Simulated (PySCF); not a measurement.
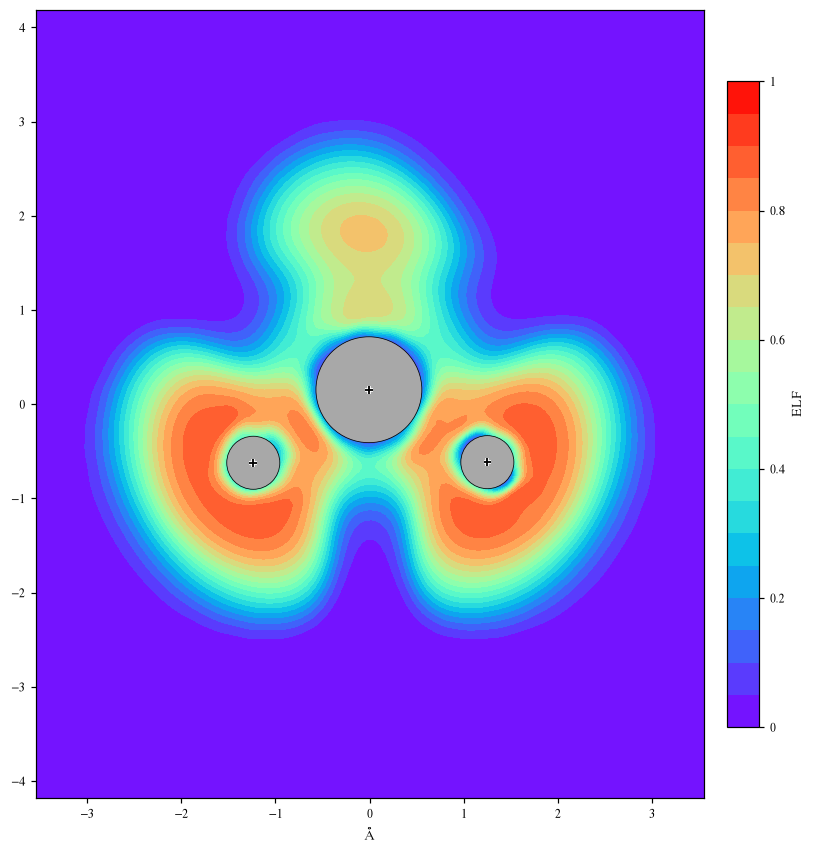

The electron localisation function on a plane through atoms (crosses mark nuclei in the plane; grey discs cover the cores).

Computed with PBE0/pcSseg-1, SCF density, gas phase, non-relativistic (PySCF).

Candidates:
A. O$_{2}$P (SMILES O=[P+]=O) (charge +1)
B. C$_{3}$H$_{9}$NP (SMILES CN(C)C[PH-]) (charge −1)
C. CF$_{3}$O$_{3}$S (SMILES O=S(=O)([O-])C(F)(F)F) (charge −1)

Which candidate gave the map?

Answer. Candidate C: CF$_{3}$O$_{3}$S on the plane of atoms O1, S2 and O4, which holds O and S. S–O (1.45 Å): the ELF peaks at about 0.80 between the atoms, as expected for a polar covalent bond.

Run times: 3 timed runs behind this (PBE0/pcSseg-1 NMR shielding) needed 2.6 to 18 s of wall time each, on one thread of Intel Xeon 6975P-C or Intel Xeon Platinum 8488C. Shared hosts.
